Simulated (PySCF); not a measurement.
Si₂N₂H₆O: spin–spin coupling calculation

The run: spin–spin coupling calculation of Si₂N₂H₆O. Method and program: wB97X/MINI indirect spin-spin coupling, non-relativistic, gas phase (PySCF 2.14.0).

The geometry comes from this level: GFN2-xTB. It belongs to a series of runs on one base structure; here: wB97X/MINI; level_shift 0.3. Figures and captions count atoms from 1; the log counts them from 0 in places.

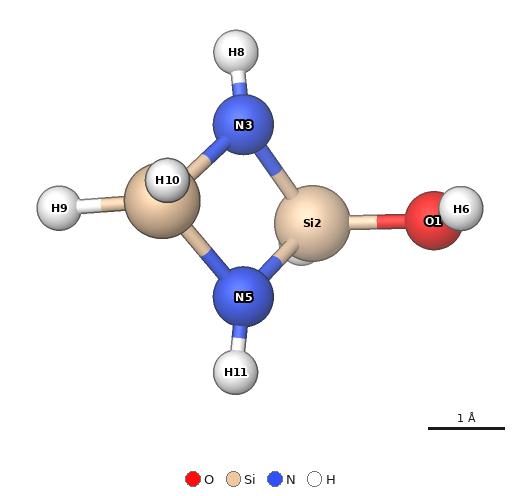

Figure 1. The structure as given in the input (ball-and-stick view, seen at a tilt; atoms are numbered from 1 in the order of the input). Bond lengths as drawn: H–N 1.00 Å, H–O 0.95 Å, H–Si 1.45 to 1.46 Å, N–Si 1.74 Å and O–Si 1.62 Å.

## Input
```
{"job": {"kind": "j", "xc": "wB97X", "basis": "MINI", "scf": {"level_shift": 0.3}}, "charge": 0, "multiplicity": 1}
O      2.331168    -0.358620     0.379678
Si     1.006118     0.127257    -0.411972
N     -0.154395     1.058722     0.493565
Si    -1.516909     0.030476     0.163301
N     -0.306293    -1.012687    -0.522381
H      2.234530    -0.770913     1.234775
H      1.541392     0.687907    -1.635427
H     -0.122495     2.013847     0.796351
H     -2.474317     0.569545    -0.799651
H     -2.127482    -0.514338     1.372068
H     -0.405893    -1.828526    -1.096271
```

The first line tells a small driver script what to run in PySCF; the rest is the geometry in Å.

Run on 1 CPU thread, shared host.

Run as:
```bash
OMP_NUM_THREADS=1 python <driver script> task.json out
```

## Log
```
final grid: 89280 points
cycle   1  E = -762.6362988636  dE =  8.513e-01  |g| = 5.917e-01  |ddm| = 4.807e+00
cycle   2  E = -762.7686152876  dE = -1.323e-01  |g| = 1.675e-01  |ddm| = 1.305e+00
cycle   3  E = -762.7781480986  dE = -9.533e-03  |g| = 5.094e-02  |ddm| = 2.220e-01
cycle   4  E = -762.7793452908  dE = -1.197e-03  |g| = 1.989e-02  |ddm| = 1.028e-01
cycle   5  E = -762.7795341339  dE = -1.888e-04  |g| = 5.510e-03  |ddm| = 3.795e-02
cycle   6  E = -762.7795560957  dE = -2.196e-05  |g| = 1.789e-03  |ddm| = 1.543e-02
cycle   7  E = -762.7795589137  dE = -2.818e-06  |g| = 5.818e-04  |ddm| = 5.983e-03
cycle   8  E = -762.7795592331  dE = -3.194e-07  |g| = 1.970e-04  |ddm| = 2.031e-03
cycle   9  E = -762.7795592697  dE = -3.664e-08  |g| = 6.988e-05  |ddm| = 6.782e-04
cycle  10  E = -762.7795592742  dE = -4.521e-09  |g| = 2.612e-05  |ddm| = 2.341e-04
cycle  11  E = -762.7795592749  dE = -6.530e-10  |g| = 9.903e-06  |ddm| = 8.825e-05
level shift removed, Fock matrix diagonalised once more
converged SCF energy = -762.7795592749

Indirect spin-spin couplings (Hz)
  i      j    bonds     total        FC       PSO       DSO        SD
  0 O    1 Si   1    -26.836   -19.931    -7.007     0.068     0.034
  0 O    2 N    2      1.499     0.840     0.372    -0.010     0.298
  0 O    3 Si   3      0.110     0.151    -0.063    -0.039     0.061
  0 O    4 N    2      1.515     0.850     0.376    -0.010     0.299
  0 O    5 H    1    -26.130   -16.426    -8.800    -0.905         -
  0 O    6 H    2    -31.220   -31.326     0.029     0.077         -
  0 O    7 H    3      0.241     0.262    -0.185     0.164         -
  0 O    8 H    4     -1.501    -1.806     0.080     0.224         -
  0 O   10 H    3      0.239     0.262    -0.188     0.165         -
  1 Si   2 N    1      9.583    11.328    -1.938     0.063     0.129
  1 Si   3 Si   2    -12.202   -12.091    -0.161     0.001     0.049
  1 Si   4 N    1      9.528    11.274    -1.939     0.063     0.130
  1 Si   5 H    2      6.917     5.270     1.266     0.418    -0.037
  1 Si   6 H    1   -140.987  -140.915     0.733    -0.649    -0.156
  1 Si   7 H    2      3.550     2.871     0.501     0.310    -0.133
  1 Si   8 H    3     -2.449    -2.660    -0.024     0.201     0.034
  1 Si   9 H    3     -6.302    -6.642     0.027     0.283     0.030
  1 Si  10 H    2      3.576     2.898     0.502     0.309    -0.133
  2 N    3 Si   1     10.414    12.121    -1.926     0.054     0.165
  2 N    4 N    2      8.453     8.599    -0.198     0.010     0.042
  2 N    5 H    3      0.246     0.403    -0.164     0.023    -0.016
  2 N    6 H    2     -2.583    -2.739     0.041     0.111     0.004
  2 N    7 H    1    -34.254   -32.913    -0.738    -0.639     0.036
  2 N    8 H    2     -0.822    -0.828    -0.096     0.094     0.008
  2 N    9 H    2     -3.261    -3.181    -0.172     0.078     0.014
  2 N   10 H    3     -5.506    -5.761    -0.043     0.274     0.024
  3 Si   4 N    1     10.417    12.119    -1.923     0.054     0.166
  3 Si   5 H    4      0.370     0.166     0.031     0.141     0.032
  3 Si   6 H    3     -2.179    -2.551     0.062     0.269     0.041
  3 Si   7 H    2      3.391     2.778     0.516     0.375    -0.278
  3 Si   8 H    1   -117.757  -118.290     1.163    -0.473    -0.157
  3 Si   9 H    1   -116.678  -117.164     1.122    -0.476    -0.161
  3 Si  10 H    2      3.381     2.768     0.516     0.374    -0.278
  4 N    5 H    3      0.242     0.401    -0.165     0.023    -0.016
  4 N    6 H    2     -2.566    -2.724     0.043     0.111     0.004
  4 N    7 H    3     -5.486    -5.742    -0.043     0.274     0.024
  4 N    8 H    2     -0.823    -0.831    -0.092     0.092     0.008
  4 N    9 H    2     -3.264    -3.183    -0.175     0.079     0.014
  4 N   10 H    1    -34.193   -32.852    -0.737    -0.639     0.036
  5 H    6 H    3      6.423     9.851     0.239    -3.667         -
  5 H    7 H    4     -0.813     0.042     0.194    -1.049         -
  5 H    8 H    5     -1.443    -0.113     0.136    -1.466         -
  5 H   10 H    4     -0.822     0.042     0.195    -1.059         -
  6 H    7 H    3     -1.757    -0.799     0.068    -1.026         -
  6 H    8 H    4     -0.549    -0.081     0.030    -0.498         -
  6 H    9 H    4      4.713     6.462     0.155    -1.904         -
  6 H   10 H    3     -1.746    -0.798     0.066    -1.015         -
  7 H    8 H    3     -1.482    -0.583     0.124    -1.022         -
  7 H    9 H    3     -1.691    -0.465     0.192    -1.418         -
  7 H   10 H    4     -0.505     2.118     0.342    -2.965         -
  8 H    9 H    2     27.392    29.269     0.048    -1.926         -
  8 H   10 H    3     -1.460    -0.579     0.120    -1.002         -
  9 H   10 H    3     -1.699    -0.459     0.194    -1.435         -
```

## Key numbers

```tsv
quantity	value
outcome	converged
total energy	−762.779559 hartree
HOMO	−9.84 eV
LUMO	2.29 eV
dipole moment	0.88 D
wall time	4.1 s
peak memory	0.37 GiB
```

## Remarks

Settings chosen away from the usual ones: wB97X/MINI; level_shift 0.3.

Hardware used: one thread of Intel Xeon 6975P-C. The machine was shared with other jobs.
